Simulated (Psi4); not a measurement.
# SeF (Selenium monofluoride) at UMP2/def2-SVP (density fitting with cc-pvqz-jkfit, density fitting for correlation, sweep point 5)

Aim: the vertical electron affinity of SeF (Selenium monofluoride) at UMP2/def2-SVP (density fitting with cc-pvqz-jkfit, density fitting for correlation, sweep point 5), from 2 runs. 

The results are computed with Psi4 1.11.

4 further runs of the same task are left out: 2 for a known fault of the program, 2 set aside as unsound or not needed.

## 1. The molecule

SeF: 2 atoms, total charge 0, spin state doublet. SMILES: `F[Se]`. The shape is that of a PBE0-D4/def2-TZVP optimisation.

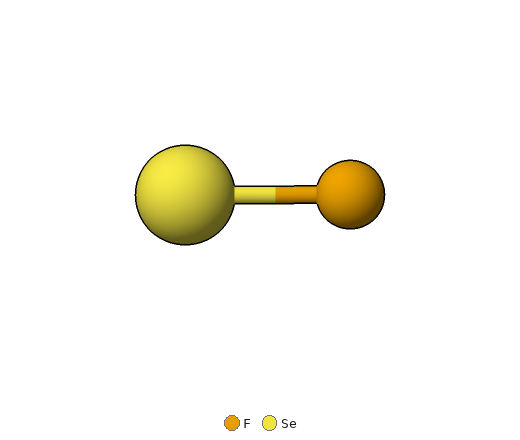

The structure, seen from a chosen angle (fluorine amber, selenium yellow).

## 2. A single-point energy at UMP2/def2-SVP (density fitting with cc-pvqz-jkfit, density fitting for correlation, sweep point 5)

The input, calc.inp:

```
memory 1.6 GB

molecule system {
  0 2
  F      0.000000     0.000000     0.035070
  Se     0.000000     0.000000     1.772540
  symmetry c1
}

set reference uhf
set puream true
set scf_type df
set num_frozen_docc 10
set df_basis_scf cc-pvqz-jkfit
set maxiter 100

result = energy("mp2/def2-SVP")
```

Launch:

```sh
$ psi4 calc.inp calc.out -n 1
```

calc.out:

```text
[...]
  Running in c1 symmetry.
[...]
  Nuclear repulsion =   93.197710731707588
[...]
  Multiplicity = 2
[...]
  Nalpha       = 22
  Nbeta        = 21
[...]
    Number of basis functions: 46
[...]
   @DF-UHF iter   1: -2498.49863294961369   -3.11028e+00   3.16526e-02 DIIS/ADIIS
[...]
   @DF-UHF iter  15: -2498.85340272556687   -2.27374e-12   2.80315e-09 DIIS
[...]
   @S^2 Observed:                7.593938419E-01
[...]
    Orbital Energies [Eh]
    ---------------------
    Alpha Occupied:
       1A   -460.869098     2A    -60.694279     3A    -54.314051
       4A    -54.310653     5A    -54.307747     6A    -26.293062
       7A     -8.978330     8A     -6.721553     9A     -6.714581
      10A     -6.699806    11A     -2.710246    12A     -2.708115
      13A     -2.693011    14A     -2.690612    15A     -2.686669
      16A     -1.560868    17A     -0.932170    18A     -0.684899
      19A     -0.673244    20A     -0.634041    21A     -0.439920
      22A     -0.381220
    Alpha Virtual:
      23A      0.081070    24A      0.365644    25A      0.605568
[...]
  @DF-UHF Final Energy: -2498.85340272556687
   => Energetics <=
    Nuclear Repulsion Energy =             93.1977107317075877
    One-Electron Energy =               -3667.3987802261881370
    Two-Electron Energy =                1075.3476667689139958
    Total Energy =                      -2498.8534027255664114
  UHF NO Occupations:
  HONO-2 :   20  A 1.9997690
  HONO-1 :   21  A 1.9956771
[...]
 Multipole Moments:
 ------------------------------------------------------------------------------------
     Multipole            Electronic (a.u.)      Nuclear  (a.u.)        Total (a.u.)
 ------------------------------------------------------------------------------------
 L = 1.  Multiply by 2.5417464519 to convert [e a0] to [Debye]
 Dipole X            :          0.0000000            0.0000000            0.0000000
 Dipole Y            :          0.0000000            0.0000000            0.0000000
 Dipole Z            :          3.2788802           -2.4331901            0.8456901
 Magnitude           :                                                    0.8456901
[...]
```

Wall time 2.8 s (1 thread of Intel Xeon at 2.70GHz, shared host); peak memory 0.2 GiB.

## 3. The singlet anion

The input, fse.in:

```
memory 1600 mb

molecule system {
  -1 1
  F      0.000000     0.000000     0.035070
  Se     0.000000     0.000000     1.772540
  symmetry c1
}

set globals {
  basis           def2-SVP
  reference       rhf
  puream          true
  scf_type        df
  num_frozen_docc 10
  df_basis_scf    cc-pvqz-jkfit
}

e_tot, wfn = energy('mp2', return_wfn=True)
print_variables()
```

Launch:

```sh
$ psi4 fse.in fse.out -n 1
```

fse.out:

```text
[...]
  Running in c1 symmetry.
[...]
  Nuclear repulsion =   93.197710731707588
[...]
  Multiplicity = 1
[...]
  Nalpha       = 22
  Nbeta        = 22
[...]
    Number of basis functions: 46
[...]
   @DF-RHF iter   1: -2498.39869339121424   -3.01034e+00   3.37604e-02 ADIIS/DIIS
[...]
   @DF-RHF iter  11: -2498.88677393245507    0.00000e+00   1.92544e-09 DIIS
[...]
    Orbital Energies [Eh]
    ---------------------
    Doubly Occupied:
       1A   -460.510102     2A    -60.336284     3A    -53.954269
       4A    -53.951449     5A    -53.951449     6A    -25.997403
       7A     -8.616928     8A     -6.360395     9A     -6.345888
      10A     -6.345888    11A     -2.351260    12A     -2.343508
      13A     -2.343508    14A     -2.326915    15A     -2.326915
      16A     -1.272256    17A     -0.585080    18A     -0.391294
      19A     -0.391294    20A     -0.336013    21A     -0.062311
      22A     -0.062311
[...]
  @DF-RHF Final Energy: -2498.88677393245507
   => Energetics <=
    Nuclear Repulsion Energy =             93.1977107317075877
    One-Electron Energy =               -3681.8435264621630267
    Two-Electron Energy =                1089.7590417980004531
    Total Energy =                      -2498.8867739324550712
[...]
 Multipole Moments:
 ------------------------------------------------------------------------------------
     Multipole            Electronic (a.u.)      Nuclear  (a.u.)        Total (a.u.)
 ------------------------------------------------------------------------------------
 L = 1.  Multiply by 2.5417464519 to convert [e a0] to [Debye]
 Dipole X            :          0.0000000            0.0000000            0.0000000
 Dipole Y            :         -0.0000000            0.0000000           -0.0000000
 Dipole Z            :          2.8584787           -2.4331901            0.4252886
 Magnitude           :                                                    0.4252886
[...]
```

It took 3 s on 1 thread of Intel Xeon at 2.70GHz, shared host; peak memory 0.2 GiB.

## 4. Outcome

Level: UMP2/def2-SVP (density fitting with cc-pvqz-jkfit, density fitting for correlation, sweep point 5), 10 core orbitals frozen.

| quantity | value |
| --- | --- |
| doublet SeF: total energy | -2499.24891 Eh |
| doublet SeF: HOMO energy (Hartree–Fock orbitals) (highest over α and β) | -9.85 eV |
| doublet SeF: LUMO energy (Hartree–Fock orbitals) (lowest over α and β) | -0.17 eV |
| doublet SeF: correlation energy (10 core orbitals frozen) | -395.5 mEh |
| doublet SeF: ⟨S²⟩ of the reference determinant | 0.759 |
| singlet anion: total energy | -2499.29687 Eh |
| singlet anion: HOMO energy (Hartree–Fock orbitals) | -1.70 eV |
| singlet anion: LUMO energy (Hartree–Fock orbitals) | 10.38 eV |
| singlet anion: HOMO–LUMO gap (to an unbound level, set by the basis) | 12.07 eV |
| singlet anion: correlation energy (10 core orbitals frozen) | -410.1 mEh |
| vertical electron affinity (to the singlet anion) | 1.305 eV |

At fixed nuclei the extra electron is bound by 1.30 eV (30 kcal/mol). The basis has no diffuse functions, so the error can be as large as this value.
